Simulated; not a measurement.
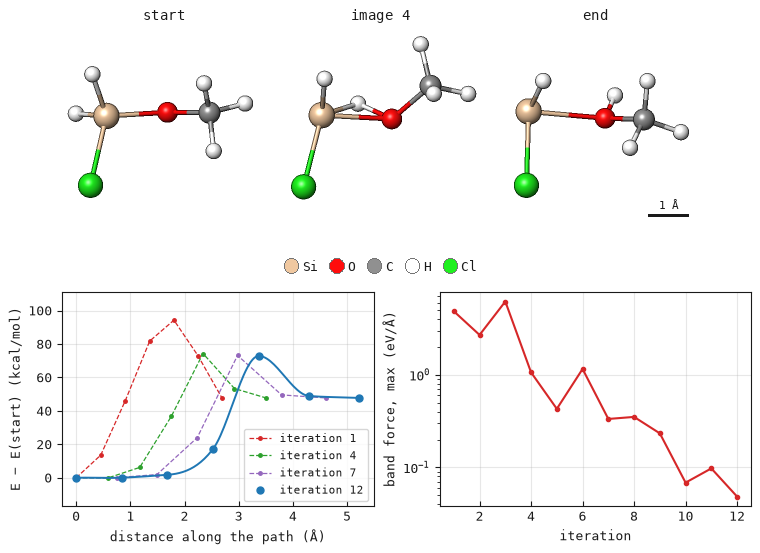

A search for the minimum-energy path of CH$_{5}$ClOSi by the nudged elastic band. Images are numbered from 0 (start) to 6 (end). The plot follows the band through its iterations. The picture is a ball-and-stick view, seen at a tilt.

Computed with RKS PBE0-D4/def2-SVP. Set-up: 5 movable images; climbing image.

How did the profile develop, and is the result final?

Answer. The run is converged, with reservations. The band converged in 12 iterations. The largest component of the band force went from 4.8 to 0.049 eV/Å. The climbing image converged on the top of the path. The largest force component is 0.64 eV/Å at the start and 0.42 eV/Å at the end; unless such forces sit on atoms held in place, that end is no minimum, and the barrier measured from it can be far off. The first iteration put the highest image at 94.3 kcal/mol. The energy climbs by 72.9 kcal/mol to image 4 and then falls by 25.1 kcal/mol, so the end point sits at +47.8 kcal/mol.

Cost: 70 s on 4 threads of Arm Neoverse V2, on a shared host.
